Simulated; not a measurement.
# SnF2 (SMILES [F][Sn][F]): methods side by side

The species is SnF2 (3 atoms), meant as a singlet with charge 0. SMILES: `[F][Sn][F]`. Geometry: a GFN2-xTB relaxation, a rough one for these elements and not checked as a minimum.

```xyz
3

Sn    0.0053   -0.0076   -0.8651
F     1.6183   -0.0212    0.4431
F    -1.6236    0.0288    0.4221
```

Quantity: the vertical energy of the triplet above the singlet, in eV. The values are calculated.

```csv
level,kind,program,value (eV),less CCSD(T)/STO-3G,CPU time (all runs)
HF/STO-3G,Hartree–Fock,unnamed code,1.10,-0.56,2.3 s
SVWN5/STO-3G,LDA,unnamed code,2.31,+0.65,6.2 s
BLYP/STO-3G,GGA,unnamed code,2.23,+0.57,11 s
r2SCAN/STO-3G,meta-GGA,unnamed code,2.05,+0.39,30 s
r2SCAN0/STO-3G,hybrid meta-GGA,unnamed code,1.83,+0.17,15 s
wB97M-V/STO-3G,range-separated hybrid,unnamed code,2.12,+0.46,63 s
RPA@PBE/STO-3G,RPA,unnamed code,1.79,+0.13,15 s
MP2/STO-3G,perturbation theory,unnamed code,1.72,+0.06,2.2 s
CCSD(T)/STO-3G,coupled cluster or CI,unnamed code,1.66,0.00,3 s
CCSDT/STO-3G,coupled cluster or CI,unnamed code,1.65,-0.01,5.1 s
```

Differences are taken from CCSD(T)/STO-3G for orientation; it has basis-set and higher-order errors of its own. All-electron rows without a relativistic Hamiltonian named are non-relativistic. Spin-orbit coupling, which can split open shells on such heavy atoms by tenths of an eV, is left out. The values span 1.10 to 2.31 eV. All rows use very small basis sets, so none should be taken for the real molecule's value. In the correlated wave-function rows the outer d shell of Sn is correlated, in sets not made for it. CPU times are rough (shared hosts).

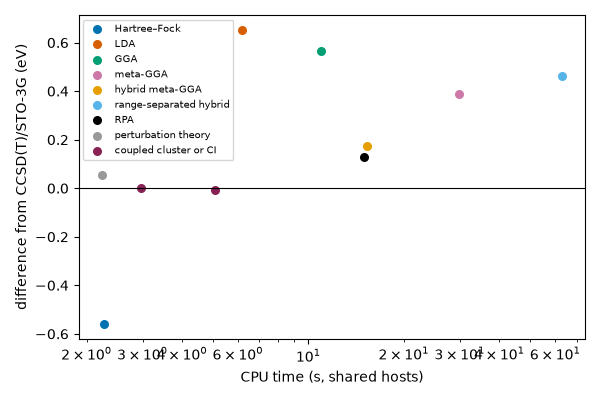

Difference from CCSD(T)/STO-3G against processor time, one point a level.

Hardware used for the timed runs behind this: one thread of Arm Neoverse V1. The machines were shared, and the program was a development build.
